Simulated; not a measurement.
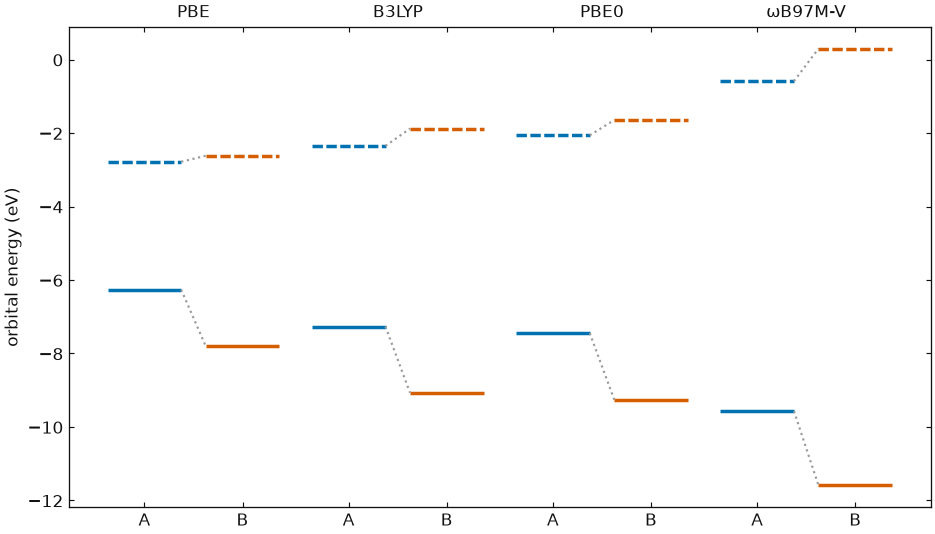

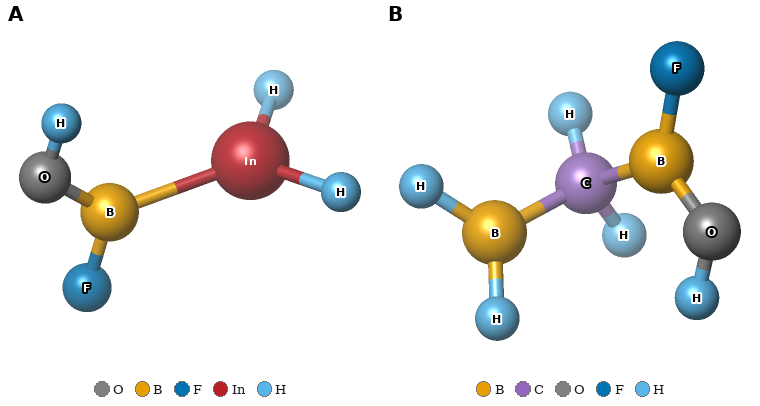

One change: A, InBH₃OF (SMILES O[B](F)[InH2]), becomes B, CH₅B₂FO (SMILES BCB(O)F). InH₂ on B is replaced by CH₄B (bound through C). HOMO (solid) and LUMO (dashed) computed in def2-TZVPP at PBE0-D4/def2-TZVP geometries, both minima by their frequencies, gas phase. Empty levels above zero depend strongly on the basis.

> What does the change do to HOMO and LUMO?

PBE: the HOMO falls by 1.54 eV, the LUMO rises by 0.16 eV, and the separation goes from 3.49 to 5.19 eV. B3LYP: the HOMO falls by 1.80 eV, the LUMO rises by 0.47 eV, and the separation goes from 4.92 to 7.19 eV. PBE0: the HOMO falls by 1.81 eV, the LUMO rises by 0.42 eV, and the separation goes from 5.38 to 7.61 eV. ωB97M-V: the HOMO falls by 2.02 eV, the LUMO rises by 0.89 eV, and the separation goes from 8.98 to 11.89 eV.

> Do the functionals agree on the effect?

They agree on the direction for both levels; the HOMO shift lies between −2.02 and −1.54 eV and the LUMO shift between 0.16 and 0.89 eV, while the separations themselves differ by up to 6.7 eV between functionals.

Caveats: core potentials past krypton; spin-orbit coupling is left out, and with In it can shift these values; one conformer of each flexible molecule.
